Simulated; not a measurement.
# Geometry relaxation of CHGaNO

System: CHGaNO, multiplicity 2.
Method: r2SCAN/def2-SVP, UKS.

Figures and captions count atoms from 1; the log counts them from 0 in places.

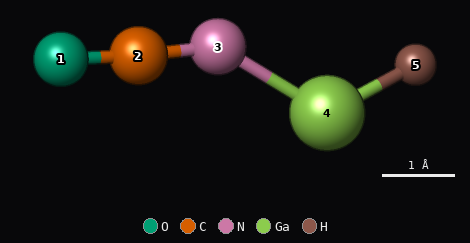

Figure 1. The starting structure (ball-and-stick view, seen at a tilt; atoms are numbered from 1 in the order of the input). Sticks mark near contacts.

The input:
```yaml
crystal:
  periodic: [false, false, false]
  atoms:
    - {symbol: O, position_ang: [-0.700200, -2.626600, -0.696700]}
    - {symbol: C, position_ang: [-0.691800, -1.486000, -0.467600]}
    - {symbol: N, position_ang: [-0.756800, -0.304700, -0.247900]}
    - {symbol: Ga, position_ang: [0.248500, 1.124400, 0.275700]}
    - {symbol: H, position_ang: [-0.354900, 2.534400, 0.412700]}
basis:
  gaussian:
    orbitals: def2-SVP
magnetization:
  spin_polarized: true
  initial_magnetization: 1
hamiltonian:
  xc: {name: r2SCAN}
relax: {}
```

Command:
```bash
dft run run.yaml --threads 1 --pin off --max-ram 3480MiB --events-out events.jsonl --progress --plain --runs-dir runs
```

Output:
```
The last accepted step is kept in runs//last_step.txt (removed where the run ends without a failure and the disk answers)
Functional definition: r2SCAN
  name "r2SCAN"
  parameter k0 = 0.174
  parameter k1 = 0.065
  parameter a1 = 4.9479
  exchange = r2scan_x(k0 = k0, k1 = k1, a1 = a1)
  correlation = r2scan_c
886 factors; their error is unknown
mean field evaluation 1: about -56948.4991 eV, gradient 4.2e1 eV
mean field evaluation 2: about -56903.2687 eV, gradient 9.4e1 eV
mean field evaluation 4: about -56954.1048 eV, gradient 1.6e1 eV
mean field evaluation 8: about -56955.1553 eV, gradient 1.6e-1 eV
mean field evaluation 16: about -56955.1178 eV, gradient 4.0e-4 eV
mean field -56955.11778483 eV, -2093.0619730272 hartree, gradient 6.7e-5 eV, S^2 0.754559; 0 other end points of the search recorded, 0 dependent functions left out
the calculation of the forces begins
reference -56955.11779687 eV, -2093.0619734694 hartree; 27, 26 occupied and 52, 53 virtual orbitals, 886 factors
relax step   1: F+E_penalty+E_count = -56955.11778483 eV  Δ(F+E_penalty+E_count) = +0.000e0 eV  max|allowed force component| = 1.074e0 eV/Å  Δτ_max = 0.0000 Å  (32 SCF iters, accepted)
these checks for a lower state are left out or cut short: starts, cluster_reference, orbital_swaps, neighbouring_geometries, increment
886 factors; their error is unknown
mean field -56955.17740169 eV, -2093.0641639062 hartree, gradient 1.9e-5 eV, S^2 0.755333; 0 other end points of the search recorded, 0 dependent functions left out
the calculation of the forces begins
reference -56955.17741368 eV, -2093.0641643468 hartree; 27, 26 occupied and 52, 53 virtual orbitals, 886 factors
relax step   2: F+E_penalty+E_count = -56955.17740169 eV  Δ(F+E_penalty+E_count) = -5.962e-2 eV  max|allowed force component| = 3.247e-1 eV/Å  Δτ_max = 0.0678 Å  (35 SCF iters, accepted)
these checks for a lower state are left out or cut short: starts, cluster_reference, orbital_swaps, neighbouring_geometries, increment
886 factors; their error is unknown
mean field evaluation 32: about -56955.1860 eV, gradient 2.5e-5 eV
mean field -56955.18596154 eV, -2093.0644784752 hartree, gradient 2.5e-5 eV, S^2 0.755803; 0 other end points of the search recorded, 0 dependent functions left out
the calculation of the forces begins
reference -56955.18597349 eV, -2093.0644789141 hartree; 27, 26 occupied and 52, 53 virtual orbitals, 886 factors
relax step   3: F+E_penalty+E_count = -56955.18596154 eV  Δ(F+E_penalty+E_count) = -8.560e-3 eV  max|allowed force component| = 1.421e-1 eV/Å  Δτ_max = 0.0434 Å  (35 SCF iters, accepted)
these checks for a lower state are left out or cut short: starts, cluster_reference, orbital_swaps, neighbouring_geometries, increment
886 factors; their error is unknown
mean field -56955.19111957 eV, -2093.0646680292 hartree, gradient 2.5e-5 eV, S^2 0.755768; 0 other end points of the search recorded, 0 dependent functions left out
the calculation of the forces begins
reference -56955.19113150 eV, -2093.0646684675 hartree; 27, 26 occupied and 52, 53 virtual orbitals, 886 factors
relax step   4: F+E_penalty+E_count = -56955.19111957 eV  Δ(F+E_penalty+E_count) = -5.158e-3 eV  max|allowed force component| = 1.503e-1 eV/Å  Δτ_max = 0.0517 Å  (33 SCF iters, accepted)
these checks for a lower state are left out or cut short: starts, cluster_reference, orbital_swaps, neighbouring_geometries, increment
886 factors; their error is unknown
mean field -56955.19392820 eV, -2093.0647712443 hartree, gradient 1.8e-5 eV, S^2 0.755776; 0 other end points of the search recorded, 0 dependent functions left out
the calculation of the forces begins
reference -56955.19394009 eV, -2093.0647716812 hartree; 27, 26 occupied and 52, 53 virtual orbitals, 886 factors
relax step   5: F+E_penalty+E_count = -56955.19392820 eV  Δ(F+E_penalty+E_count) = -2.809e-3 eV  max|allowed force component| = 6.688e-2 eV/Å  Δτ_max = 0.0593 Å  (34 SCF iters, accepted)
these checks for a lower state are left out or cut short: starts, cluster_reference, orbital_swaps, neighbouring_geometries, increment
886 factors; their error is unknown
mean field -56955.19428312 eV, -2093.0647842872 hartree, gradient 2.2e-5 eV, S^2 0.755819; 0 other end points of the search recorded, 0 dependent functions left out
the calculation of the forces begins
reference -56955.19429498 eV, -2093.0647847232 hartree; 27, 26 occupied and 52, 53 virtual orbitals, 886 factors
relax step   6: F+E_penalty+E_count = -56955.19428312 eV  Δ(F+E_penalty+E_count) = -3.549e-4 eV  max|allowed force component| = 4.923e-2 eV/Å  Δτ_max = 0.0244 Å  (34 SCF iters, accepted)
these checks for a lower state are left out or cut short: starts, cluster_reference, orbital_swaps, neighbouring_geometries, increment
886 factors; their error is unknown
mean field -56955.19431605 eV, -2093.0647854976 hartree, gradient 2.7e-5 eV, S^2 0.755812; 0 other end points of the search recorded, 0 dependent functions left out
the calculation of the forces begins
reference -56955.19432790 eV, -2093.0647859332 hartree; 27, 26 occupied and 52, 53 virtual orbitals, 886 factors
relax step   7: F+E_penalty+E_count = -56955.19431605 eV  Δ(F+E_penalty+E_count) = -3.293e-5 eV  max|allowed force component| = 1.526e-2 eV/Å  Δτ_max = 0.0084 Å  (36 SCF iters, accepted)
these checks for a lower state are left out or cut short: starts, cluster_reference, orbital_swaps, neighbouring_geometries, increment
886 factors; their error is unknown
mean field evaluation 64: about -56955.1943 eV, gradient 3.6e-5 eV
mean field -56955.19432697 eV, -2093.0647858990 hartree, gradient 3.6e-5 eV, S^2 0.755821; 0 other end points of the search recorded, 0 dependent functions left out
the calculation of the forces begins
reference -56955.19433883 eV, -2093.0647863347 hartree; 27, 26 occupied and 52, 53 virtual orbitals, 886 factors
relax step   8: F+E_penalty+E_count = -56955.19432697 eV  Δ(F+E_penalty+E_count) = -1.092e-5 eV  max|allowed force component| = 1.083e-2 eV/Å  Δτ_max = 0.0022 Å  (27 SCF iters, accepted)
these checks for a lower state are left out or cut short: starts, cluster_reference, orbital_swaps, neighbouring_geometries, increment
886 factors; their error is unknown
mean field -56955.19432781 eV, -2093.0647859298 hartree, gradient 3.0e-5 eV, S^2 0.755819; 0 other end points of the search recorded, 0 dependent functions left out
the calculation of the forces begins
reference -56955.19433967 eV, -2093.0647863654 hartree; 27, 26 occupied and 52, 53 virtual orbitals, 886 factors
relax step   9: F+E_penalty+E_count = -56955.19432781 eV  Δ(F+E_penalty+E_count) = -8.362e-7 eV  max|allowed force component| = 3.161e-3 eV/Å  Δτ_max = 0.0006 Å  (26 SCF iters, accepted)
```

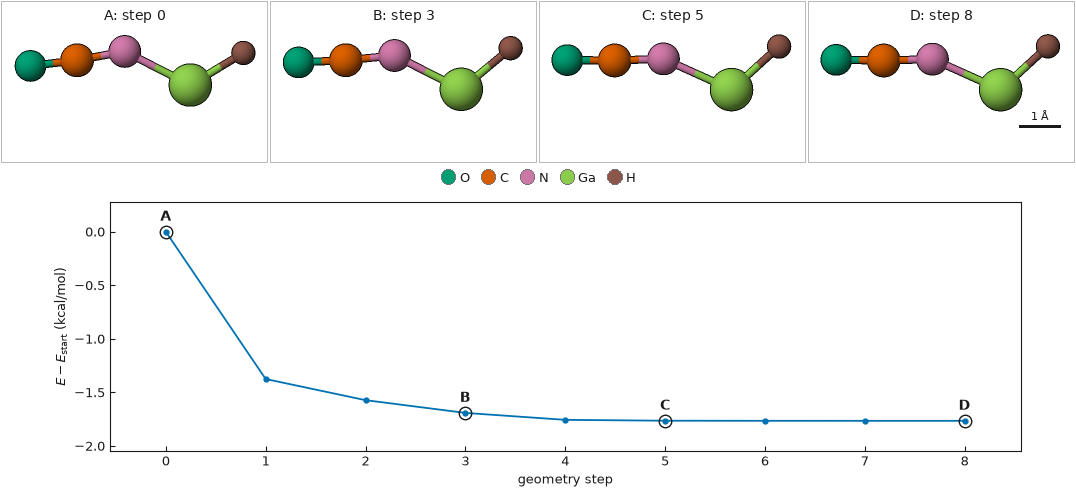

Figure 2. Frames of the relaxation (ball-and-stick view, seen on its broad side) above the curves, on which the letters mark them (the first geometry is step 0 here and step 1 in the log).

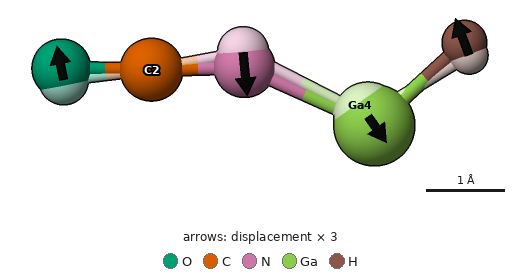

Figure 3. Start (faint) and end (solid) with the displacements as black arrows, magnified 3 times (ball-and-stick view, seen on its broad side). The two geometries are laid on each other by the best rigid fit. After 8 geometry steps the energy has fallen by 1.77 kcal/mol. The largest force component goes from 1.1 to 0.0032 eV/Å. The atom that moves furthest after the best rigid fit is N3 (0.19 Å). Largest moves by element: N 0.19 Å, H 0.17 Å, O 0.15 Å, Ga 0.14 Å, C 0.01 Å. Among the contacts that change: Ga4–H5 1.540 → 1.593 Å, N3–Ga4 1.824 → 1.849 Å, O1–C2 1.163 → 1.175 Å, C2–N3 1.203 → 1.211 Å. Among the angles that change: C2–N3–Ga4 142.4° → 154.3°, N3–Ga4–H5 121.8° → 113.5°. (Atoms are counted from 1 in the order of the input.)

```
886 factors; their error is unknown
mean field -56955.19432781 eV, -2093.0647859298 hartree, gradient 3.0e-5 eV, S^2 0.755819; 1 other end points of the search recorded, 0 dependent functions left out
the calculation of the forces begins
reference -56955.19433967 eV, -2093.0647863654 hartree; 27, 26 occupied and 52, 53 virtual orbitals, 886 factors
Total energy: -56955.19433967 eV, -2093.0647863654 hartree
Atom 0 at    -0.849577    -2.629326    -0.732732 Å, force    -0.000198    -0.000853    -0.000217 eV/Å
Atom 1 at    -0.688075    -1.496052    -0.468738 Å, force     0.000500     0.003161     0.000749 eV/Å
Atom 2 at    -0.569697    -0.320065    -0.206504 Å, force    -0.000130    -0.002045    -0.000440 eV/Å
Atom 3 at     0.371350     1.183552     0.316708 Å, force    -0.000259    -0.000151    -0.000092 eV/Å
Atom 4 at    -0.519201     2.503391     0.367467 Å, force     0.000087    -0.000112    -0.000001 eV/Å
Dipole moment:     0.237632     0.429190     0.141973 e Å
```

Trajectory as extended XYZ (Å, eV, eV/Å), 9 frames, from step=1 to step=9:
```
5
Properties=species:S:1:pos:R:3:forces:R:3 step=1 energy=-56955.11779
O    -0.7002   -2.6266   -0.6967    0.0535  -1.0738  -0.2009
C    -0.6918   -1.4860   -0.4676   -0.1785  -0.0872  -0.0600
N    -0.7568   -0.3047   -0.2479   -0.2858   0.7608   0.0836
Ga    0.2485    1.1244    0.2757    0.8793  -0.1349   0.1824
H    -0.3549    2.5344    0.4127   -0.4685   0.5351  -0.0050
5
Properties=species:S:1:pos:R:3:forces:R:3 step=2 energy=-56955.17740
O    -0.7302   -2.6327   -0.7050    0.0215  -0.0479  -0.0043
C    -0.6957   -1.4843   -0.4682   -0.1420   0.0235  -0.0293
N    -0.7292   -0.2918   -0.2388   -0.0784  -0.2613  -0.0706
Ga    0.3143    1.1261    0.2917    0.3247   0.1843   0.1140
H    -0.4144    2.5241    0.3965   -0.1258   0.1014  -0.0098
5
Properties=species:S:1:pos:R:3:forces:R:3 step=3 energy=-56955.18596
O    -0.7536   -2.6313   -0.7103    0.0068   0.0070   0.0031
C    -0.6978   -1.4838   -0.4686   -0.0878   0.0806  -0.0050
N    -0.7062   -0.2911   -0.2332    0.1221  -0.1421   0.0008
Ga    0.3548    1.1364    0.3034   -0.0731   0.0745  -0.0026
H    -0.4523    2.5114    0.3850    0.0320  -0.0200   0.0036
5
Properties=species:S:1:pos:R:3:forces:R:3 step=4 energy=-56955.19112
O    -0.7878   -2.6322   -0.7186   -0.0066  -0.1503  -0.0314
C    -0.6939   -1.4901   -0.4690   -0.0454   0.1153   0.0121
N    -0.6569   -0.3029   -0.2238    0.0559  -0.0118   0.0110
Ga    0.3569    1.1539    0.3074   -0.0104   0.0579   0.0091
H    -0.4735    2.5129    0.3802    0.0064  -0.0111  -0.0007
5
Properties=species:S:1:pos:R:3:forces:R:3 step=5 energy=-56955.19393
O    -0.8273   -2.6339   -0.7283    0.0027   0.0669   0.0139
C    -0.6909   -1.4957   -0.4693   -0.0093  -0.0444  -0.0110
N    -0.5999   -0.3151   -0.2127    0.0015  -0.0283  -0.0053
Ga    0.3631    1.1748    0.3130    0.0179   0.0071   0.0057
H    -0.5002    2.5114    0.3736   -0.0127  -0.0013  -0.0033
5
Properties=species:S:1:pos:R:3:forces:R:3 step=6 energy=-56955.19428
O    -0.8442   -2.6311   -0.7318   -0.0085  -0.0159  -0.0052
C    -0.6893   -1.4968   -0.4692    0.0158   0.0492   0.0136
N    -0.5764   -0.3196   -0.2080   -0.0044  -0.0216  -0.0054
Ga    0.3690    1.1820    0.3158   -0.0006  -0.0049  -0.0011
H    -0.5143    2.5070    0.3693   -0.0023  -0.0069  -0.0019
5
Properties=species:S:1:pos:R:3:forces:R:3 step=7 energy=-56955.19432
O    -0.8500   -2.6287   -0.7327   -0.0001   0.0153   0.0030
C    -0.6882   -1.4953   -0.4686    0.0021  -0.0135  -0.0022
N    -0.5690   -0.3195   -0.2062   -0.0052  -0.0134  -0.0039
Ga    0.3721    1.1834    0.3169    0.0036   0.0049   0.0018
H    -0.5202    2.5015    0.3669   -0.0003   0.0067   0.0013
5
Properties=species:S:1:pos:R:3:forces:R:3 step=8 energy=-56955.19433
O    -0.8500   -2.6293   -0.7328    0.0006   0.0017   0.0005
C    -0.6880   -1.4961   -0.4687   -0.0017  -0.0108  -0.0026
N    -0.5691   -0.3203   -0.2064    0.0017   0.0108   0.0025
Ga    0.3714    1.1837    0.3167   -0.0011  -0.0001  -0.0003
H    -0.5195    2.5035    0.3674    0.0006  -0.0016  -0.0002
5
Properties=species:S:1:pos:R:3:forces:R:3 step=9 energy=-56955.19433
O    -0.8496   -2.6293   -0.7327   -0.0002  -0.0009  -0.0002
C    -0.6881   -1.4961   -0.4687    0.0005   0.0032   0.0007
N    -0.5697   -0.3201   -0.2065   -0.0001  -0.0020  -0.0004
Ga    0.3714    1.1836    0.3167   -0.0003  -0.0002  -0.0001
H    -0.5192    2.5034    0.3675    0.0001  -0.0001   0.0000
```

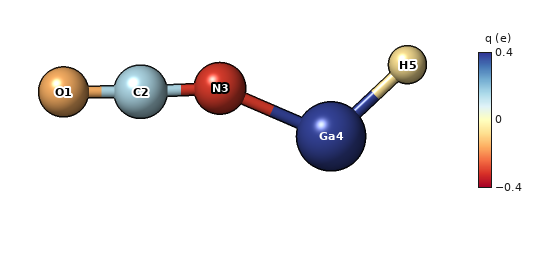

Figure 4. Mulliken charges, as the colour of each atom (ball-and-stick view, seen on its broad side; atoms are numbered from 1 in the order of the input). By element: O −0.15, C +0.15, N −0.30, Ga +0.38 and H −0.07 e.

Summary:

- outcome: converged
- total energy: −2093.064786 hartree
- basis functions: 79
- largest force: 0.003 eV/Å
- ⟨S²⟩: 0.756
- SCF solution under orbital rotations: stable
- dipole moment: 2.45 D
- hardware: 1 thread of Arm Neoverse V2, 24 GiB of memory available, shared host
- wall time: 74 s
- peak memory: 0.2 GiB
